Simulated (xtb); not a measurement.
# [B5NH7]− ([closo-1-(NH3)B5H4]-) at GFN1-xTB

Aim: the energy change on altering one bond length of [B5NH7]− ([closo-1-(NH3)B5H4]-) at GFN1-xTB, from 2 runs. 

The calculation is run with xtb 6.7.1.

4 further runs of the same task are left out: 4 set aside as unsound or not needed.

## Step 1: The molecule

[B5NH7]−: 13 atoms, total charge -1, spin state singlet. The coordinates come from a GFN2-xTB relaxation.

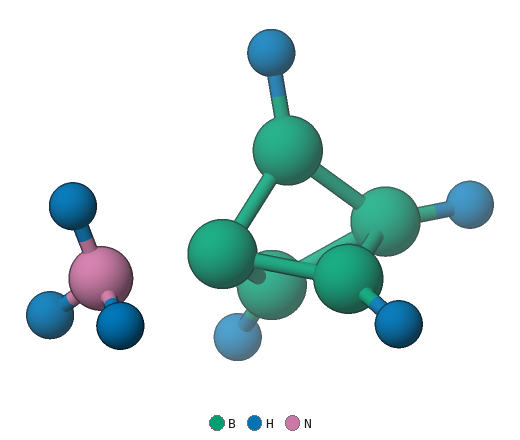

The structure, seen from a chosen angle (boron teal, hydrogen blue, nitrogen pink).

## Step 2: Energy and gradient at GFN1-xTB

The input, .CHRG:

```
-1
```

The input, .UHF:

```
0
```

The input, coord:

```
$coord angs
    -0.3386000     0.2565300     1.2912100  B
     0.2165700    -1.3045400     0.3199100  B
     0.2363100     0.2162800    -0.2148800  B
    -1.2063100    -1.1268400     1.1222600  B
    -1.2956200    -0.2855700    -0.2827600  B
    -0.1903200     1.0372100     2.2351100  H
     0.9808400    -2.2634400     0.1862600  H
     1.3093800     1.2267800    -1.2217800  N
     2.1430100     0.6856300    -1.3992800  H
     1.5057900     2.0618900    -0.6899000  H
     0.7987400     1.4269600    -2.0689700  H
    -1.9521300    -1.8245600     1.8169500  H
    -2.2076700    -0.1063200    -1.0941400  H
$end
```

On the command line:

```bash
$ xtb coord --grad --gfn 1 > xtb.out 2> xtb.err
```

Log:

```text
* xtb version 6.7.1
[...]
          :  # basis functions                  38          :
[...]
          :  # electrons                        28          :
[...]
          :  Hamiltonian                  GFN1-xTB          :
[...]
          :  net charge                         -1          :
          :  unpaired electrons                  0          :
[...]
   *** convergence criteria satisfied after 9 iterations ***
[...]
         ::                     SUMMARY                     ::
         :::::::::::::::::::::::::::::::::::::::::::::::::::::
         :: total energy             -14.120493849608 Eh    ::
         :: gradient norm              0.098810530660 Eh/a0 ::
         :: HOMO-LUMO gap              2.264633620754 eV    ::
         ::.................................................::
         :: SCC energy               -14.323089828302 Eh    ::
         :: -> electrostatic           0.151844364502 Eh    ::
         :: repulsion energy           0.206931224632 Eh    ::
         :: dispersion energy         -0.004335245939 Eh    ::
         :: halogen bond corr.         0.000000000000 Eh    ::
         :: add. restraining           0.000000000000 Eh    ::
         :: total charge              -1.000000000000 e     ::
         :::::::::::::::::::::::::::::::::::::::::::::::::::::
[...]
        14        2.0000           -0.1285860              -3.4990 (HOMO)
        15                         -0.0453623              -1.2344 (LUMO)
[...]
     #   Z sym  total        # sym  WBO       # sym  WBO       # sym  WBO
 ---------------------------------------------------------------------------
     1   5 B    3.589 --     3 B    0.963     4 B    0.921     6 H    0.908
                             2 B    0.356     5 B    0.356
     2   5 B    3.589 --     3 B    0.965     4 B    0.919     7 H    0.908
                             1 B    0.356     5 B    0.356
     3   5 B    3.527 --     2 B    0.965     1 B    0.963     5 B    0.960
                             8 N    0.469     4 B    0.101
     4   5 B    3.831 --    12 H    0.932     5 B    0.925     1 B    0.921
                             2 B    0.919     3 B    0.101
     5   5 B    3.589 --     3 B    0.960     4 B    0.925    13 H    0.908
                             2 B    0.356     1 B    0.356
     6   1 H    0.971 --     1 B    0.908
     7   1 H    0.971 --     2 B    0.908
     8   7 N    3.341 --     9 H    0.945    10 H    0.945    11 H    0.945
[...]
          | TOTAL ENERGY              -14.120493849608 Eh   |
          | GRADIENT NORM               0.098810530660 Eh/α |
          | HOMO-LUMO GAP               2.264633620754 eV   |
           -------------------------------------------------
[...]
```

Standard error:

```text
normal termination of xtb
```

It took 0.034 s on 1 thread of Intel Xeon 6975P-C (Granite Rapids), shared host.

## Step 3: The distorted shape

The input, coord:

```
$coord
     -2.372921535788      2.659175359420      2.743098096615  b
     -1.323802283180     -0.290819401949      0.907607111766  b
     -1.286499089479      2.583113882904     -0.102999522423  b
     -4.012655791387      0.044984930397      2.423828867859  b
     -4.181427231577      1.634754827261     -0.231274131762  b
     -2.092712946029      4.134446750393      4.526810585649  h
      1.853518972078     -4.277281699523      0.351980387973  h
      0.741309323073      4.492682131838     -2.005764757308  n
      2.316641712344      3.470056839497     -2.341191144429  h
      1.112470431210      6.070811315775     -1.000657226142  h
     -0.223660425206      4.870967507466     -3.606721832830  h
     -5.422051329655     -1.273514781277      3.736602709376  h
     -5.904951943542      1.973488235100     -1.764560114761  h
$end
```

On the command line:

```bash
$ xtb coord -c -1 --gfn 1 --json --grad | tee xtb.out
```

Log:

```text
* xtb version 6.7.1
[...]
          :  # basis functions                  38          :
[...]
          :  # electrons                        28          :
[...]
          :  Hamiltonian                  GFN1-xTB          :
[...]
          :  net charge                         -1          :
          :  unpaired electrons                  0          :
[...]
   *** convergence criteria satisfied after 14 iterations ***
[...]
         ::                     SUMMARY                     ::
         :::::::::::::::::::::::::::::::::::::::::::::::::::::
         :: total energy             -14.001734818339 Eh    ::
         :: gradient norm              0.112659850442 Eh/a0 ::
         :: HOMO-LUMO gap              1.188123849889 eV    ::
         ::.................................................::
         :: SCC energy               -14.195903983068 Eh    ::
         :: -> electrostatic           0.148023887468 Eh    ::
         :: repulsion energy           0.198480138194 Eh    ::
         :: dispersion energy         -0.004310973464 Eh    ::
         :: halogen bond corr.         0.000000000000 Eh    ::
         :: add. restraining           0.000000000000 Eh    ::
         :: total charge              -1.000000000000 e     ::
         :::::::::::::::::::::::::::::::::::::::::::::::::::::
[...]
        14        2.0000           -0.1434903              -3.9046 (HOMO)
        15                         -0.0998275              -2.7164 (LUMO)
[...]
     #   Z sym  total        # sym  WBO       # sym  WBO       # sym  WBO
 ---------------------------------------------------------------------------
     1   5 b    3.525 --     3 b    0.930     6 h    0.914     4 b    0.874
                             2 b    0.342     5 b    0.304     7 h    0.112
     2   5 b    3.307 --     3 b    1.004     4 b    0.964     7 h    0.566
                             1 b    0.342     5 b    0.341
     3   5 b    3.538 --     2 b    1.004     1 b    0.930     5 b    0.927
                             8 n    0.490     4 b    0.115
     4   5 b    3.810 --     2 b    0.964    12 h    0.935     5 b    0.878
                             1 b    0.874     3 b    0.115
     5   5 b    3.525 --     3 b    0.927    13 h    0.913     4 b    0.878
                             2 b    0.341     1 b    0.304     7 h    0.112
     6   1 h    0.975 --     1 b    0.914
     7   1 h    0.818 --     2 b    0.566     5 b    0.112     1 b    0.112
     8   7 n    3.355 --    10 h    0.943    11 h    0.943     9 h    0.939
[...]
          | TOTAL ENERGY              -14.001734818339 Eh   |
          | GRADIENT NORM               0.112659850442 Eh/α |
          | HOMO-LUMO GAP               1.188123849889 eV   |
           -------------------------------------------------
[...]
```

Standard error:

```text
normal termination of xtb
```

Wall time 0.033 s (1 thread of Intel Xeon 6975P-C (Granite Rapids), shared host).

## Step 4: Outcome

Level: GFN1-xTB.

| quantity | value |
| --- | --- |
| first shape: total energy | -14.12049 Eh |
| first shape: HOMO energy | -3.50 eV |
| first shape: LUMO energy | -1.23 eV |
| first shape: HOMO–LUMO gap | 2.26 eV |
| first shape: dispersion energy | -11.38 kJ/mol |
| first shape: largest force on an atom | 2.382 eV/Å |
| distorted shape: total energy | -14.00173 Eh |
| distorted shape: HOMO energy | -3.90 eV |
| distorted shape: LUMO energy | -2.72 eV |
| distorted shape: HOMO–LUMO gap | 1.19 eV |
| distorted shape: dispersion energy | -11.32 kJ/mol |
| distorted shape: largest force on an atom | 2.842 eV/Å |
| energy change with the B2–H7 bond stretched from 1.233 to 2.714 Å | 3.232 eV |

In words: With the B2–H7 bond stretched from 1.233 to 2.714 Å the energy rises by 3.23 eV (75 kcal/mol). The first shape isn't relaxed at this level, so the change isn't measured from a minimum. The largest force (first shape) is 2.38 eV/Å: the shape isn't a stationary point for this species at this level. Mulliken charges (distorted shape) run from -0.43 on H7 to +0.21 on H9.
